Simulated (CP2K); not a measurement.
# CH5BrSiTe (SMILES [SiH3]C(Br)[TeH]) at GFN2-xTB

What is the vertical electron affinity of CH5BrSiTe at GFN2-xTB? 

The results are computed with CP2K 2026.2.

3 further runs of the same task are left out: 1 that didn't finish, 2 set aside as unsound or not needed.

### 1 The system as given

CH5BrSiTe: 9 atoms, total charge 0, spin state singlet. As SMILES, `[SiH3]C(Br)[TeH]`. Geometry: a rough force-field guess. This is one conformer, not always the lowest.

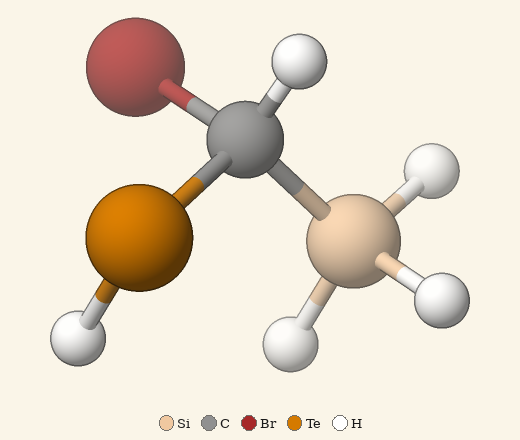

The structure, seen from a chosen angle (silicon light orange, carbon grey, bromine red, tellurium orange, hydrogen white).

### 2 Energy and forces at GFN2-xTB

The input, molecule.inp:

```
&GLOBAL
 PROJECT molecule
 RUN_TYPE ENERGY_FORCE
 PRINT_LEVEL MEDIUM
&END GLOBAL
&FORCE_EVAL
 METHOD QUICKSTEP
 &DFT
  &QS
   METHOD XTB
   EPS_DEFAULT 1.0E-10
   &XTB
    GFN_TYPE TBLITE
    &TBLITE
     METHOD GFN2
    &END TBLITE
    CHECK_ATOMIC_CHARGES F
   &END XTB
  &END QS
  # no periodic images
  &POISSON
   PERIODIC NONE
   POISSON_SOLVER ANALYTIC
  &END POISSON
  &SCF
   SCF_GUESS ATOMIC
   EPS_SCF 1.0E-06
   MAX_SCF 150
   ADDED_MOS 2
   &DIAGONALIZATION
    ALGORITHM STANDARD
   &END DIAGONALIZATION
   &MIXING
    METHOD DIRECT_P_MIXING
    ALPHA 0.4
   &END MIXING
   &SMEAR ON
    METHOD FERMI_DIRAC
    ELECTRONIC_TEMPERATURE [K] 300
   &END SMEAR
  &END SCF
  # extra output
  &PRINT
   &MOMENTS
    PERIODIC F
    REFERENCE COM
    MAX_MOMENT 1
   &END MOMENTS
   &MO ON
    ENERGIES T
    OCCUPATION_NUMBERS T
    NDIGITS 6
    &EACH
     QS_SCF 0
    &END EACH
    ADD_LAST NUMERIC
   &END MO
   &HIRSHFELD OFF
   &END HIRSHFELD
  &END PRINT
 &END DFT
 &SUBSYS
  # box in angstrom
  &CELL
   ABC 15.2 15.9 15.1
   PERIODIC NONE
  &END CELL
  &COORD
   Si     7.314050     8.927900     7.815650
   C      7.861450     7.406500     6.976950
   Br     9.198450     6.585900     8.055950
   Te     6.299750     6.061900     6.729150
   H      6.228850     9.590800     6.954250
   H      6.706450     8.664100     9.123350
   H      8.418350     9.907100     7.967150
   H      8.327250     7.675400     5.976650
   H      6.001550     5.992900     8.494450
  &END COORD
 &END SUBSYS
 # extra output
 &PRINT
  &FORCES ON
  &END FORCES
 &END PRINT
&END FORCE_EVAL
```

Command:

```
$ OMP_NUM_THREADS=1 cp2k.psmp -i molecule.inp -o molecule.out
```

The program printed:

```text
CP2K| version string:                                       CP2K version 2026.2
[...]
 GLOBAL| Method name                                                        CP2K
[...]
 GLOBAL| Run type                                                   ENERGY_FORCE
[...]
                             - Atoms:                                          9
[...]
                             - Spherical basis functions:                     36
[...]
 Number of electrons:                                                         26
[...]
  *** SCF run converged in    19 steps ***
[...]
  Fermi energy:                                                -0.27743719494909
[...]
 TB_DIPOLE| Moment [Debye]         -1.78877789       0.96043862      -0.34748568
 TB_DIPOLE| Derivative [a.u.]       0.00000000       0.00000000       0.00000000
[...]
 ENERGY| Total FORCE_EVAL ( QS ) energy [hartree]            -13.549066610149882
 FORCES| Atomic forces [hartree/bohr]
 FORCES|   Atom     x               y               z               |f|
 FORCES|      1 -2.50787729E-02  5.29830407E-02  1.02051181E-02   5.95003521E-02
 FORCES|      2  2.68393216E-02  4.58923802E-03 -3.49929751E-02   4.43386806E-02
 FORCES|      3  1.92971886E-02 -5.27057949E-03  9.14176744E-03   2.19939175E-02
 FORCES|      4 -3.01698230E-02 -2.02541658E-02  1.73305912E-02   4.02591461E-02
 FORCES|      5  1.39989524E-02 -1.01276866E-02  8.63429382E-03   1.93155826E-02
 FORCES|      6  3.03122049E-03 -3.37761920E-03 -2.09731750E-03   4.99953496E-03
 FORCES|      7 -2.97234731E-03 -8.03498941E-03 -1.21041112E-03   8.65222506E-03
 FORCES|      8 -9.80460914E-03 -1.16334790E-02  2.03927520E-02   2.54427304E-02
 FORCES|      9  4.85886934E-03  1.12624072E-03 -2.74038188E-02   2.78540180E-02
 FORCES| Sum     8.41340886E-17  6.89552582E-17  2.77555756E-17
 FORCES| Total atomic force                                       1.12266400E-16
[...]
```

It took 1.4 s on 1 thread of AMD EPYC 7R43 (Zen 3), shared host; peak memory 0.18 GiB.

### 3 The doublet anion

The input, mol.inp:

```
&GLOBAL
 PROJECT_NAME mol
 RUN_TYPE ENERGY_FORCE
 PRINT_LEVEL MEDIUM
&END GLOBAL

&FORCE_EVAL
 METHOD QUICKSTEP
 &DFT
  CHARGE -1
  MULTIPLICITY 2
  LSD T
  &QS
   METHOD XTB
   EPS_DEFAULT 1.0E-10
   &XTB
    GFN_TYPE TBLITE
    &TBLITE
     METHOD GFN2
    &END TBLITE
    CHECK_ATOMIC_CHARGES F
   &END XTB
  &END QS
  &POISSON
   PERIODIC NONE
   POISSON_SOLVER ANALYTIC
  &END POISSON
  &SCF
   SCF_GUESS ATOMIC
   EPS_SCF 1.0E-06
   MAX_SCF 150
   ADDED_MOS 8
   &DIAGONALIZATION
    ALGORITHM STANDARD
   &END DIAGONALIZATION
   &MIXING
    METHOD DIRECT_P_MIXING
    ALPHA 0.4
   &END MIXING
   &SMEAR ON
    METHOD FERMI_DIRAC
    ELECTRONIC_TEMPERATURE [K] 300
   &END SMEAR
  &END SCF
  &PRINT
   &MOMENTS
    PERIODIC F
    REFERENCE COM
    MAX_MOMENT 1
   &END MOMENTS
   &MO ON
    ENERGIES T
    OCCUPATION_NUMBERS T
    NDIGITS 6
    &EACH
     QS_SCF 0
    &END EACH
    ADD_LAST NUMERIC
   &END MO
   &HIRSHFELD OFF
   &END HIRSHFELD
  &END PRINT
 &END DFT
 &SUBSYS
  &CELL
   ABC 15.2 15.9 15.1
   PERIODIC NONE
  &END CELL
  &COORD
   Si     7.314050     8.927900     7.815650
   C      7.861450     7.406500     6.976950
   Br     9.198450     6.585900     8.055950
   Te     6.299750     6.061900     6.729150
   H      6.228850     9.590800     6.954250
   H      6.706450     8.664100     9.123350
   H      8.418350     9.907100     7.967150
   H      8.327250     7.675400     5.976650
   H      6.001550     5.992900     8.494450
  &END COORD
 &END SUBSYS
 &PRINT
  &FORCES ON
  &END FORCES
 &END PRINT
&END FORCE_EVAL
```

Command:

```
$ OMP_NUM_THREADS=1 cp2k.psmp -i mol.inp > mol.out 2>&1
```

The program printed:

```text
CP2K| version string:                                       CP2K version 2026.2
[...]
 GLOBAL| Method name                                                        CP2K
[...]
 GLOBAL| Run type                                                   ENERGY_FORCE
[...]
                             - Atoms:                                          9
[...]
                             - Spherical basis functions:                     36
[...]
 Number of electrons:                                                         14
[...]
  *** SCF run converged in    31 steps ***
[...]
  Fermi energy:                                                -0.04135323794934
[...]
 TB_DIPOLE| Moment [Debye]         -1.93273635      -3.40954335      -2.32075915
 TB_DIPOLE| Derivative [a.u.]       0.00000000       0.00000000       0.00000000
[...]
 ENERGY| Total FORCE_EVAL ( QS ) energy [hartree]            -13.692925751321235
 FORCES| Atomic forces [hartree/bohr]
 FORCES|   Atom     x               y               z               |f|
 FORCES|      1 -1.91920953E-02  4.40697765E-02  6.57000641E-04   4.80719604E-02
 FORCES|      2  3.37433949E-03  2.60801344E-02 -3.27319291E-02   4.19873643E-02
 FORCES|      3  5.22559429E-02 -2.03022641E-02  3.43044785E-02   6.57241412E-02
 FORCES|      4 -4.99511152E-02 -3.55589636E-02 -3.78637494E-02   7.20639807E-02
 FORCES|      5  1.16936588E-02 -6.26327275E-03  7.16974657E-03   1.50789757E-02
 FORCES|      6  2.87507205E-03 -5.30504748E-03  1.69913213E-03   6.26870147E-03
 FORCES|      7 -3.28089652E-03 -1.62839912E-03  1.17333366E-03   3.84612500E-03
 FORCES|      8 -7.46141967E-03 -9.20257851E-03  1.43875423E-02   1.86376395E-02
 FORCES|      9  9.68651340E-03  8.11061458E-03  1.12044448E-02   1.68863908E-02
 FORCES| Sum    -7.80625564E-17  3.12250226E-17 -2.08166817E-17
 FORCES| Total atomic force                                       8.66146580E-17
[...]
```

Run time: 1.4 s. Hardware: 1 thread of AMD EPYC 7R43 (Zen 3), shared host; peak memory 0.18 GiB.

### 4 Outcome

At GFN2-xTB:

| quantity | value |
| --- | --- |
| singlet CH5BrSiTe: total energy | -13.54907 Eh |
| singlet CH5BrSiTe: dipole moment (from atomic charges alone) | 2.06 D |
| singlet CH5BrSiTe: HOMO energy | -10.16 eV |
| singlet CH5BrSiTe: LUMO energy | -6.65 eV |
| singlet CH5BrSiTe: HOMO–LUMO gap | 3.51 eV |
| singlet CH5BrSiTe: largest force on an atom | 3.060 eV/Å |
| doublet anion: total energy | -13.69293 Eh |
| doublet anion: HOMO energy (highest over α and β) | -1.22 eV |
| doublet anion: LUMO energy (lowest over α and β) | -1.03 eV |
| doublet anion: largest force on an atom | 3.706 eV/Å |
| vertical electron affinity (to the doublet anion) | 3.915 eV |

At fixed nuclei the extra electron is bound by 3.91 eV (378 kJ/mol). The largest force (singlet CH5BrSiTe) is 3.06 eV/Å: the shape isn't a stationary point for this species at this level. A minimal valence basis can't be trusted even for the sign of an electron affinity. No empirical shift is applied, and without it xTB methods put this difference several eV too high. The dipole (singlet CH5BrSiTe) comes from point charges on the atoms alone, without atomic dipoles, so it is partial.
